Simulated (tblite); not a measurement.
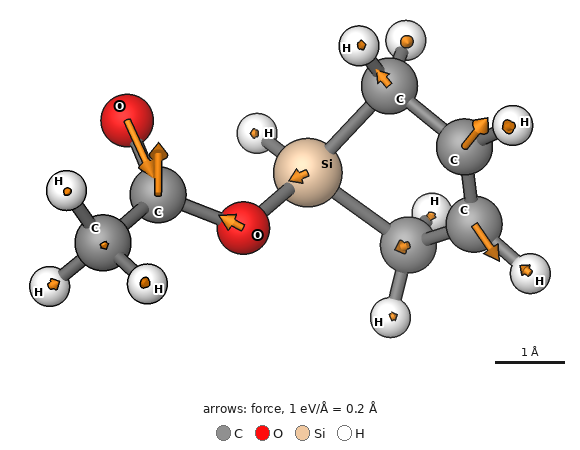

Starting geometry of C6H10O2Si with the computed forces as orange arrows. A ball-and-stick model, seen at a tilt.

Method: GFN2-xTB geometry optimisation, gas phase (tblite). 

Question: Is this structure relaxed? If not, where do the atoms go?

Answer: It isn't relaxed: the largest force vector, on an O atom, is 5.02 eV/Å. The final displacements have little in common with the starting forces (cosine between the two patterns 0.13). After 121 geometry steps the energy has fallen by 1.059 eV. The atom that moves furthest after the best rigid fit is an H atom (0.98 Å). Largest moves by element: H 0.98 Å, O 0.54 Å, C 0.40 Å, Si 0.10 Å. Near-neighbour distances that change, for instance: C–O 1.283 → 1.201 Å, C–O 1.397 → 1.328 Å, O–Si 1.722 → 1.671 Å, C–H 1.130 → 1.081 Å. Among the angles between lasting bonds that change: C–C–O 121.7° → 112.7°, Si–C–H 104.4° → 113.4°, O–Si–H 115.8° → 108.5°. Among other motions, torsion angles change about C–Si by about 35°, C–Si by about 35°, C–C by about 30°. The run took 1.7 s on 1 thread of Arm Neoverse N1, on a shared host.
